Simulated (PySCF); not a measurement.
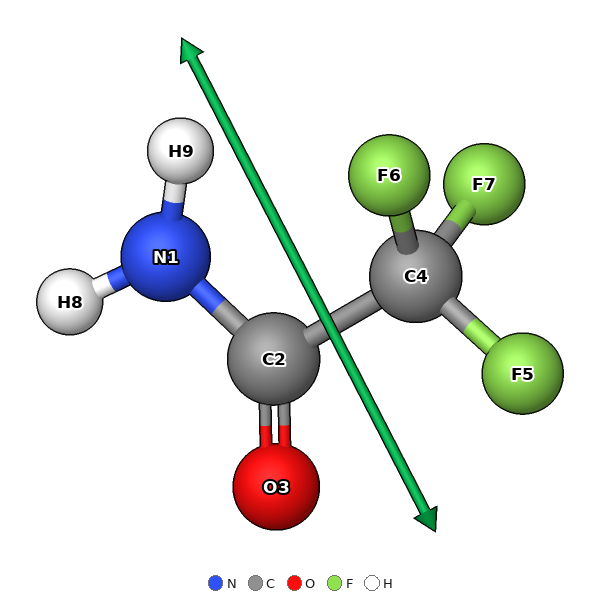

The double arrow shows the direction of the transition dipole to excited singlet state 2 (its length means nothing). Geometry: a frame of a GFN2-xTB molecular-dynamics simulation, not a minimum. Method: TDDFT PBE0/def2-SVPD, vertical, gas phase, core orbitals frozen in the response (PySCF 2.14.0).

Where does the transition lie, and how strong is it?

Answer. 7.58 eV (163 nm), oscillator strength 0.094, mainly HOMO−1 → LUMO (weight 0.74); transition dipole 1.81 D.

The TDDFT PBE0/def2-SVPD run behind this (9 atoms in its input) took 36 s (wall time) on one thread (processor not recorded).
